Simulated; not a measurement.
**How the smearing shapes the phonons of Ti-W stack of (111) layers**

Wanted: frequencies of Ti-W stack of (111) layers solved wavevector by wavevector at several smearings. The first relaxation steps of the session are not shown, so no cell shown is the starting entry, unless a step says so.

Calculated with an electronic-structure code; DFT LDA, scalar-relativistic, plane waves, PAW; PAW set soft_1.

## Step 1: The cell after earlier relaxation steps

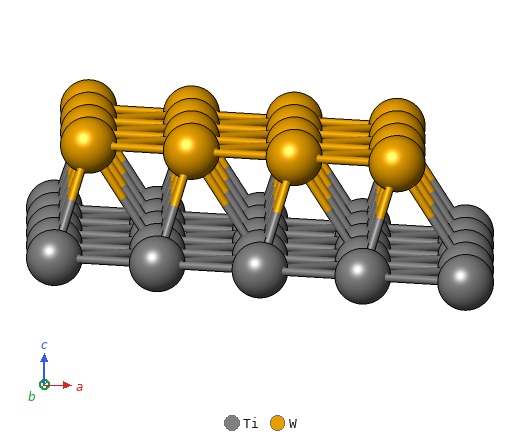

The starting structure, seen nearly edge on (titanium grey, tungsten orange). 4×4×1 cells are drawn. Some periodic images of atoms are drawn too.

The cell holds 2 atoms: 1 Ti and 1 W. Its edges and angles: a = 2.661 Å, b = 2.661 Å, c = 28.397 Å, α = 90.0°, β = 90.0°, γ = 120.0°. Vacuum lies along c.

## Step 2: Tight relaxation

Residual forces and stress shift phonon frequencies, so the cell is relaxed again, with tight thresholds and the mesh and smearing of this input. Earlier relaxation steps are not shown.

Input file input.yaml:

```yaml
crystal:
  lattice:
    - [2.6608343335, 0.0, 0.0]
    - [-1.3304171667, 2.304350128, 0.0]
    - [0.0, 0.0, 28.3972661742]
  atoms:
    - { symbol: Ti, position: [0.0, 0.0, 0.1919723695] }
    - { symbol: W, position: [0.3333333333, 0.6666666667, 0.2763343301] }
  periodic: [true, true, false]
kpoints:
  mp_grid: { grid: [12, 12, 1] }
hamiltonian:
  xc: lda
  pseudopotentials: { kind: paw, paw: { folder: soft_1 }, xc_functional: pbe }
scf:
  occupations: { method: methfessel_paxton, width: 0.2 }
output:
  forces: true
  stress: true
  eigenvalues: true
  write_density: true
  write_potential: true
  elf: true
  volumetric_format: npy
relax:
  adjacent_minimum: "off"
  f_tol: 0.001
  max_steps: 60
  cell: { stress_2d_tol: 0.002 }
```

The run is started by

```
$ dft run input.yaml --threads 4 --pin off --max-ram 12288MiB --backend cpu --events-out ev --progress --plain --runs-dir out
```

Numbers of over 12 decimals in the logs are rounded to 6 here.

Output:

```text
[the first part of the log is left out]
  E_xc         = -380.340873
  E_vxc        = -375.669783  (∫ρ·V_xc dr)
  E_paw        = -9319.956495  (= ΣΔE_a)
  E_vpaw       = -345.105198  (= ΣTr[D̂ρ^β])
  E_aug_tail   = 0.000063  (compensation charges beyond the density's cutoff)
  E_ewald      = 25594.080585
  E_core_change = 0.609200  (= ΣΔE_core)
  E_smearing   = -0.022569  (= −TS)
  E_closure    = -0.000000  (closes the sum)
  Σ components = -12578.490367   (vs F -12578.490367, Δ=0.00e0)
--- Forces (eV/Å), atoms counted from 1 ---
  atom   1  Ti    -0.00000000     0.00000000    -0.00010705
  atom   2  W      0.00000000    -0.00000000    -0.00002522
  max |Σ_I F_I| component: 1.32e-4 eV/Å
--- 2D stress c σ (N/m, compression-positive) ---
       -0.000289       0.000000      -0.000000
        0.000000      -0.000289       0.000000
       -0.000000       0.000000      -0.000000
  P = ½ c Tr σ = -0.0003 N/m
--- Band table (eV; the first three rows and the last of 19) ---
  k-point 0: bands = ["-78.7560", "-61.1262", "-43.1029", "-42.1009", "-42.1009", "-37.7119", "-37.0499", "-37.0499", "-12.5575", "-9.6296", "-6.6075", "-5.5623", "-5.3414", "-5.3414", "-4.9035", "-4.0651", "-4.0651"]
  k-point 1: bands = ["-78.7447", "-61.1108", "-43.0854", "-42.2224", "-42.1280", "-37.6994", "-37.1311", "-37.0677", "-12.2074", "-9.3791", "-6.5104", "-5.7547", "-5.4603", "-5.1035", "-5.0302", "-4.2161", "-3.8845"]
  k-point 2: bands = ["-78.7136", "-61.0684", "-43.0374", "-42.5458", "-42.2011", "-37.6655", "-37.3498", "-37.1161", "-11.2914", "-8.7343", "-6.4648", "-6.2267", "-5.9544", "-5.0545", "-4.4873", "-4.1373", "-3.3886"]
  k-point 18: bands = ["-78.5630", "-60.8607", "-43.2812", "-43.2776", "-42.8025", "-37.8578", "-37.8561", "-37.5026", "-7.6613", "-7.1905", "-6.4331", "-6.1100", "-6.0991", "-4.9618", "-4.9409", "-3.3343", "-2.0876"]
--- Relaxed structure (4 steps of the walk, 3 accepted, 1 SCFs on fresh bases) ---
  F+E_penalty+E_count = -12578.49036706 eV   max|allowed force component| = 4.091e-5 eV/Å   (the final SCF, on the basis selected at the relaxed cell)
  cell:  # Å, volume = 174.0900 Å³
    - [2.660623, -2.886518581530621e-11, 0]
    - [-1.330311, 2.304167, 0]
    - [0, 0, 28.3972661742]
  atoms:
    - { symbol: Ti, position: [0, -2.7755575615628914e-17, 0.191979] }
    - { symbol: W, position: [0.333333, 0.666667, 0.276328] }
```

Wall time 10 s (4 threads of Arm Neoverse V2, shared host); peak memory 0.51 GiB; 38 s of CPU time.

Little changed from the start: no atom moved by 0.005 Å and no cell edge by 0.1 %.

This step gave:

```
metallic on mesh  : yes
gap on the k-mesh : 0 eV
```

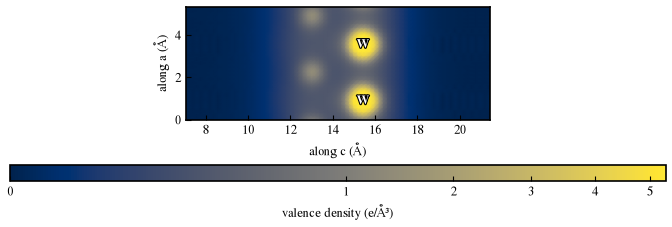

Valence density in the ca plane at fractional y = 0.667, with atoms of W within 0.2 Å of it. It is the smooth field of the valence electrons, not physical close to the nuclei. The colour scale is stretched toward low values. The far vacuum is left out of the map.

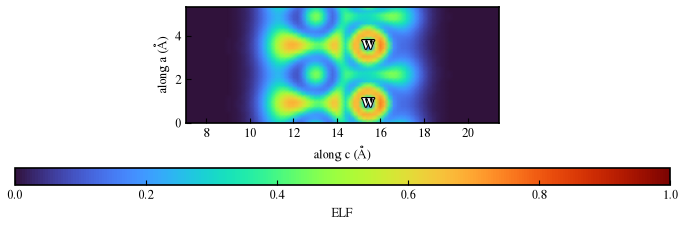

ELF in the ca plane at fractional y = 0.667, with atoms of W within 0.2 Å of it. It is the smooth field of the valence electrons, not physical close to the nuclei. The far vacuum is left out of the map.

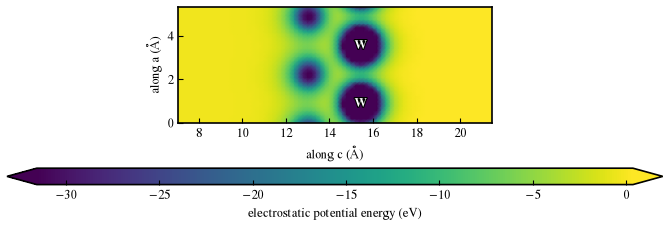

Electrostatic potential energy in the ca plane at fractional y = 0.667, with atoms of W within 0.2 Å of it. With pseudopotentials it is smooth inside the atoms' cores, unlike the true potential. The far vacuum is left out of the map.

## Step 3: Wavevectors along a line: Fermi–Dirac smearing of 0.1 eV

Each wavevector is solved by itself, so no interpolation smooths a dip of the branch.

Input file input.yaml:

```yaml
crystal:
  lattice:
    - [2.6606225628, 0.0, 0.0]
    - [-1.3303112814, 2.3041667293, 0.0]
    - [0.0, 0.0, 28.3972661742]
  atoms:
    - { symbol: Ti, position: [0.0, 0.0, 0.1919791599] }
    - { symbol: W, position: [0.3333333333, 0.6666666667, 0.2763275397] }
  periodic: [true, true, false]
kpoints:
  mp_grid: { grid: [24, 24, 1] }
hamiltonian:
  xc: lda
  pseudopotentials: { kind: paw, paw: { folder: soft_1 }, xc_functional: pbe }
scf:
  occupations: { method: fermi_dirac, width: 0.1 }
output:
  eigenvalues: true
phonons:
  method: dfpt
  qpoints:
    - [0, 0, 0]
    - [0.041666667, 0.0, 0.0]
    - [0.125, 0.0, 0.0]
    - [0.208333333, 0.0, 0.0]
    - [0.291666667, 0.0, 0.0]
    - [0.375, 0.0, 0.0]
    - [0.458333333, 0.0, 0.0]
```

Output:

```text
The run solves and reports these wavevectors of phonons.qpoints, in the list's order, at another value: [0.041666667, 0.0, 0.0] as [0.041667, 0.0, 0.0], [0.208333333, 0.0, 0.0] as [0.208333, 0.0, 0.0], [0.291666667, 0.0, 0.0] as [0.291667, 0.0, 0.0], [0.458333333, 0.0, 0.0] as [0.458333, 0.0, 0.0].
[...]
Crystal: 2 atoms, lattice volume = 174.090 Å³
Basis set: ecut = 420 eV, 3461 PW (Γ), exchange–correlation on 36×36×384 points (8 copies of the dense FFT grid, shifted against one another)
Bands: 17, of which v1, the nominal top of the filled ones, is band 13 counted from 1 (12 counted from 0)
Symmetry: 6 space group operations
k-points: 61 of 576 (time reversal used)
[...]
SCF iter   1: F=—  HF=-12580.370811 eV  |F-HF|=—  |Δ(HF+E_count)|=         —  Δρ=3.26e-2  dr2=1.18e1  ethr=3.10e-3  ⟨swp⟩=12.9  Hψ=9506  notcnv=0
[...]
SCF iter   3: F=—  HF=-12578.618451 eV  |F-HF|=—  |Δ(HF+E_count)|=    1.00e0  Δρ=6.18e-3  dr2=4.97e-1  ethr=3.10e-3  ⟨swp⟩=13.1  Hψ=14347  notcnv=0
automatic band count: the SCF goes on with 21 bands, as 17 were too few: they end inside the smearing window of the response
SCF iter   4: F=—  HF=-12578.557401 eV  |F-HF|=—  |Δ(HF+E_count)|=   6.10e-2  Δρ=2.45e-3  dr2=5.51e-2  ethr=1.91e-3  ⟨swp⟩=2.3  Hψ=2153  notcnv=0  defer=28
[...]
SCF iter  14: F=-12578.554445 eV  HF=-12578.554445 eV  |F-HF|=1.36e-10  |Δ(HF+E_count)|=   1.49e-9  Δρ=2.64e-8  dr2=1.67e-12  ethr=1.00e-12  ⟨swp⟩=18.2  Hψ=9626  notcnv=0
SCF 1 converged in 14 iterations: F = -12578.554445 eV  dr2 = 1.67e-12
[...]
NSCF: frozen V_eff on 61 k-points
[...]
DFPT response loops at q = (0, 0, 0) (fractional): preconditioner auto → none (partly filled bands, converged f_vac=0.745); β = 0.50; Broyden in place of MSR1
[...]
SCF converged after 14 iterations
Free energy (F): -12578.554445 eV
[...]
Internal energy: -12578.441302 eV  (E = F + TS)
E sigma→0 (E₀):  -12578.497874 eV
Entropy (-TS):   -0.113143 eV (-56.571 meV/atom)
Fermi energy:    -5.115565 eV
[...]
--- Band table (eV; the first three rows and the last of 61) ---
  k-point 0: bands = [... 9 lower, -9.6210, -6.5826, -5.5545, -5.2888, -5.2888, -4.8822, -4.0672, -4.0672, ... 4 higher]
  k-point 1: bands = [... 9 lower, -9.5568, -6.5571, -5.5721, -5.3434, -5.2105, -4.9461, -4.1072, -4.0213, ... 4 higher]
  k-point 2: bands = [... 9 lower, -9.3692, -6.4868, -5.7153, -5.4306, -5.0883, -4.9778, -4.2181, -3.8861, ... 4 higher]
  k-point 60: bands = [... 9 lower, -7.1464, -6.4165, -6.0579, -6.0503, -4.9680, -4.9402, -3.3150, -2.0674, ... 4 higher]
  ° read free of the cell's end (the report's vacuum.weakly_bound_levels)
--- Phonons (Γ-DFPT): 4 representative perturbations + reference (Σ response iterations 24) ---
  ASR residual: 7.168e-4 → 0.000e0 eV/Å²; symmetrization residual: 9.725e-6 eV/Å²
  ASR residual per site (eV/Å²): 7.17e-4 6.64e-4
  Γ frequencies (cm⁻¹): -33.51 -33.51 0.00 0.00 0.00 222.74
  non-analytic LO–TO correction: not included (Born effective charges unavailable; polar crystals: no LO–TO splitting at Γ)
--- Phonons (arbitrary-q DFPT): 7 explicit q-points ---
  q = [0, 0, 0] (of the zone-centre solve; hermiticity 2.81e-6, symmetrization 2.20e-12): -33.51 -33.51 -0.00 -0.00 -0.00 222.74
  q = [0.041667, 0, 0] (4 solved perturbations in 1752 linear systems a pass and spin channel, the states on 576 of 576 k-point pairs; hermiticity 3.98e-7, symmetrization 3.26e-10): -32.46 -15.18 -14.97 7.72 24.06 222.37
[...]
sum rule: each row above includes the acoustic sum rule's correction from the zone centre's row sums; it moved no ω² by more than (2.02 cm⁻¹)²
```

The job ended after 14 min (4 threads; peak memory 3.6 GiB).

In the SCF lines HF is the Harris–Foulkes energy and dr2 the Hartree energy of the density residual, in eV; the loop may stop once dr2 is under the threshold and the program's other checks hold. Hψ counts applications of the Hamiltonian.

Each wavevector solved by linear response. Table of frequency by |q| along the line:

```csv
|q| along the line (Å⁻¹),mode 1 (cm⁻¹),mode 2 (cm⁻¹),mode 3 (cm⁻¹),mode 4 (cm⁻¹),mode 5 (cm⁻¹),mode 6 (cm⁻¹)
0.000,-33.5,-33.5,0,0,0,223
0.114,-32.5,-15.2,-15.0,7.72,24.1,222
0.341,-42.1,-4.65,26.8,71.3,94.9,221
0.568,-43.5,19.3,54.6,127,154,224
0.795,-25.4,29.4,64.7,150,190,231
1.023,19.4,41.0,68.5,137,203,228
1.250,6.54,6.74,84.4,109,169,227
```

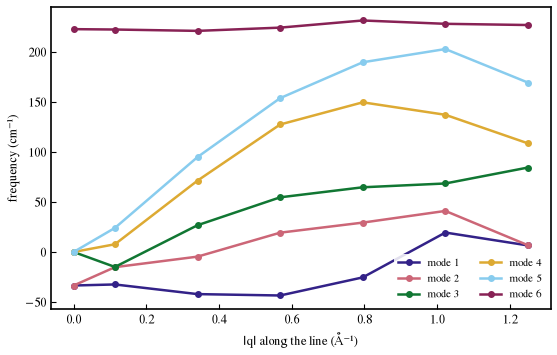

Frequency, plotted against |q| along the line.

## Step 4: Phonons along a line: Fermi–Dirac smearing of 0.25 eV

The smearing blurs the Fermi surface that screens the phonons; a Fermi–Dirac width is an electronic temperature.

Edit input.yaml of step 3 so:

```diff
@@ -15,3 +15,3 @@
 scf:
-  occupations: { method: fermi_dirac, width: 0.1 }
+  occupations: { method: fermi_dirac, width: 0.25 }
 output:
```

Wider smearing eases the sum over k-points of a metal but moves the result away from its zero-temperature value.

Output:

```text
band count auto-derived: 19 (N_el = 26.0; filled up to band 13; 17 by the electrons, moments and atoms)
[...]
Crystal: 2 atoms, lattice volume = 174.090 Å³
Basis set: ecut = 420 eV, 3461 PW (Γ), exchange–correlation on 36×36×384 points (8 copies of the dense FFT grid, shifted against one another)
Bands: 19, of which v1, the nominal top of the filled ones, is band 13 counted from 1 (12 counted from 0)
Symmetry: 6 space group operations
k-points: 61 of 576 (time reversal used)
[...]
SCF iter   1: F=—  HF=-12580.594467 eV  |F-HF|=—  |Δ(HF+E_count)|=         —  Δρ=3.27e-2  dr2=1.23e1  ethr=3.10e-3  ⟨swp⟩=12.7  Hψ=10529  notcnv=0
[...]
SCF iter  14: F=-12578.808946 eV  HF=-12578.808946 eV  |F-HF|=5.46e-12  |Δ(HF+E_count)|=   5.69e-9  Δρ=2.03e-8  dr2=1.73e-12  ethr=1.00e-12  ⟨swp⟩=13.9  Hψ=9696  notcnv=0
SCF 1 converged in 14 iterations: F = -12578.808946 eV  dr2 = 1.73e-12
[...]
WARN: eigensolver did not converge (k=57): 1 band(s) unlocked after 2 eigensolves, warm-restarted (20 sweeps on the last) at ethr=1.05e-12 eV (storage-precision floor; scheduled 1.00e-12 eV) (lowest unlocked band 18, counted from 0; max residual 1.58e-5 eV among the unlocked bands, 1.58e-5 eV over every band; other slots of this pass that fall short are told together in one closing line; warning suppressed until the next SCF loop or pass starts)
WARN: eigensolver did not converge in 3 slots of this pass, the one above among them; of largest residual over every band (k=60): 1 band(s) unlocked (lowest unlocked band 18, counted from 0; max residual 1.89e-4 eV among the unlocked bands, 1.89e-4 eV over every band); of lowest unlocked band (k=57): band 18
[...]
SCF converged after 14 iterations
Free energy (F): -12578.808946 eV
[...]
Internal energy: -12578.234969 eV  (E = F + TS)
E sigma→0 (E₀):  -12578.521958 eV
Entropy (-TS):   -0.573978 eV (-286.989 meV/atom)
Fermi energy:    -5.154356 eV
[...]
--- Band table (eV; the first three rows and the last of 61) ---
  k-point 0: bands = [... 9 lower, -9.6257, -6.5970, -5.5474, -5.3317, -5.3317, -4.8955, -4.0565, -4.0565, ... 2 higher]
  k-point 1: bands = [... 9 lower, -9.5618, -6.5711, -5.5744, -5.3787, -5.2533, -4.9583, -4.0967, -4.0107, ... 2 higher]
  k-point 2: bands = [... 9 lower, -9.3750, -6.4998, -5.7435, -5.4482, -5.0936, -5.0204, -4.2080, -3.8757, ... 2 higher]
  k-point 60: bands = [... 9 lower, -7.1779, -6.4226, -6.1009, -6.0902, -4.9538, -4.9262, -3.3230, -2.0664, ... 2 higher]
[...]
ASR residual: 4.568e-3 → 0.000e0 eV/Å²; symmetrization residual: 2.138e-6 eV/Å²
  ASR residual per site (eV/Å²): 4.57e-3 2.43e-3
  Γ frequencies (cm⁻¹): -31.38 -31.38 0.00 0.00 0.00 219.68
[...]
--- Phonons (arbitrary-q DFPT): 7 explicit q-points ---
[...]
```

The job ended after 14 min (4 threads; peak memory 3.6 GiB; 54 min of CPU time).

(Continued in part 2 of 2.)

[Logs are printed without paths, hosts, clocks, repeated set-up lines and the standing remarks that a program may print on its own settings, such as how far it seeks lower states.]

[Hosts, paths, dates, database ids (printed as entryN), source tags and the programs' standing remarks are cut or masked in the printed files.]
